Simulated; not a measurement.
# Run report: HfN, single-point calculation

The run: single-point calculation of HfN (4 atoms in the cell). Method and program: DFT, PBE, plane waves, PAW.

The structure was built on a prototype by a generator; it need not be a known phase. Figures and captions count atoms from 1; the log counts them from 0 in places.

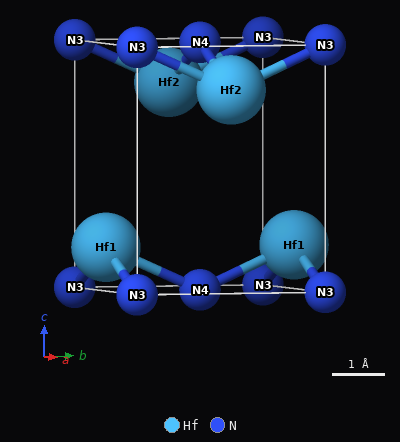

The input geometry (ball-and-stick view of the cell of the calculation, seen at an oblique angle; atoms are numbered from 1 in the order of the input). An atom can appear more than once, as a periodic image. Near neighbours in the periodic cell (some may lie outside the picture): Hf has 4 Hf at 3.22 Å and 4 N at 2.11 Å; N has 4 Hf at 2.11 Å.

### Outcome

```json
{"quantity": "outcome", "value": "refused by the program"}
{"quantity": "space group (tolerance 0.01 Å)", "value": "P4/nmm (129)"}
{"quantity": "hardware", "value": "2 threads of Arm Neoverse V2, 24 GiB of memory available, shared host"}
```

This input holds a deliberate fault: a cutoff in the wrong unit (`basis.ecutwfc`). The program refused the input: “inconsistent input (basis.ecutwfc, kpoints): the smallest per-k basis holds n_pw = 0 plane waves (k-point 1, counted from 0 among those solved) but the deck needs at least 32 band(s) per channel, and no run solves more bands than the smallest per-k basis has plane waves …”

### Input file
```yaml
crystal:
  lattice:
    - [3.8567057347, 0.0, 0.0]
    - [0.0, 3.8567057347, 0.0]
    - [0.0, 0.0, 4.8184718836]
  atoms:
    - { symbol: Hf, position: [0.5, 0.0, 0.1768716561] }
    - { symbol: Hf, position: [0.0, 0.5, 0.8231283439] }
    - { symbol: "N", position: [0.0, 0.0, 0.0] }
    - { symbol: "N", position: [0.5, 0.5, 0.0] }
basis:
  ecutwfc: "400 K"
  ecutrho_ratio: 4
kpoints:
  mp_grid: { grid: [10, 10, 8] }
hamiltonian:
  xc: pbe
scf:
  occupations: { method: gaussian, width: 0.05 }
  max_iter: 75
output:
  forces: true
  stress: true
```

Launch command:
```bash
dft run input.yaml --threads 2 --pin off --max-ram 2662MiB --backend cpu --events-out ev --progress --plain --runs-dir out
```

### Log
```
Error: inconsistent input (basis.ecutwfc, kpoints): the smallest per-k basis holds n_pw = 0 plane waves (k-point 1, counted from 0 among those solved) but the deck needs at least 32 band(s) per channel, and no run solves more bands than the smallest per-k basis has plane waves; raise basis.ecutwfc until the smallest per-k basis, which caps the automatic band count, holds at least 32 plane waves
```

Run time: the run behind this (4 atoms in its input) lasted 0.05 s of wall time on 2 threads of Arm Neoverse V2. The machine was shared with other jobs. The program was a development build.
